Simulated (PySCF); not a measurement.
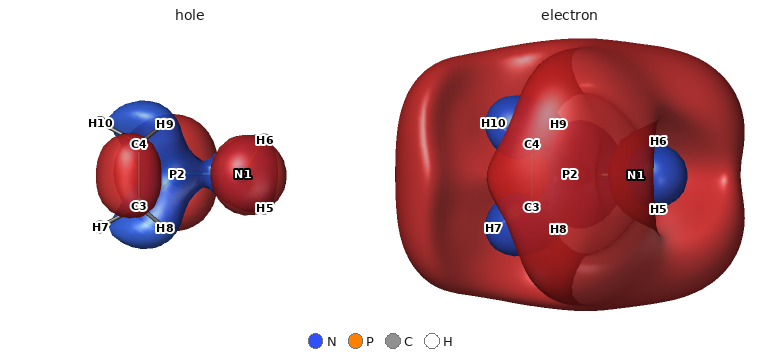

Figure 1: C2H6NP, SMILES `NP1CC1`. Leading natural transition orbital pair of S₃ (CIS singlet states); the surfaces enclose about 85 % of each orbital's density.

PySCF calculation, HF/def2-SVPD, gas phase; geometry: GFN2-xTB. No frequency check shows the geometry to be a minimum. GFN2-xTB bond lengths at metals and heavier atoms can be off by up to 0.1 Å and shapes distorted, which carries into these values.

Cartesian coordinates (Å):

```
N1      -1.4696    0.0030   -0.5559
P2      -0.2692   -0.0037    0.6912
C3       1.0925   -0.7494   -0.3027
C4       1.0924    0.7526   -0.2950
H5      -2.0679   -0.8147   -0.4844
H6      -2.0680    0.8194   -0.4760
H7       1.8825   -1.2508    0.2393
H8       0.7935   -1.2422   -1.2170
H9       0.7933    1.2547   -1.2042
H10      1.8824    1.2485    0.2521
```

Question: Give its energy and the atoms that hole and electron lie on.

Answer: 7.57 eV (164 nm), f = 0.041, partly diffuse acceptor orbital; the leading pair carries 71 %; hole on P2 (45 %), N1 (20 %) and C3 and C4 (13 % each), electron on P2 (37 %), C3 and C4 (8 % each) and H5 and H6 (8 % each) (atom shares of so diffuse an orbital are rough) (shares are of the whole state, not of the leading pair alone); their centroids lie 0.2 Å apart; S₄ lies within 0.1 eV of it. The HOMO–LUMO gap is 12.29 eV.

Time and hardware: the PySCF run behind this (10 atoms in its input) took 1.8 min (wall time) on one thread of Arm Neoverse V1. The host was shared with other jobs.
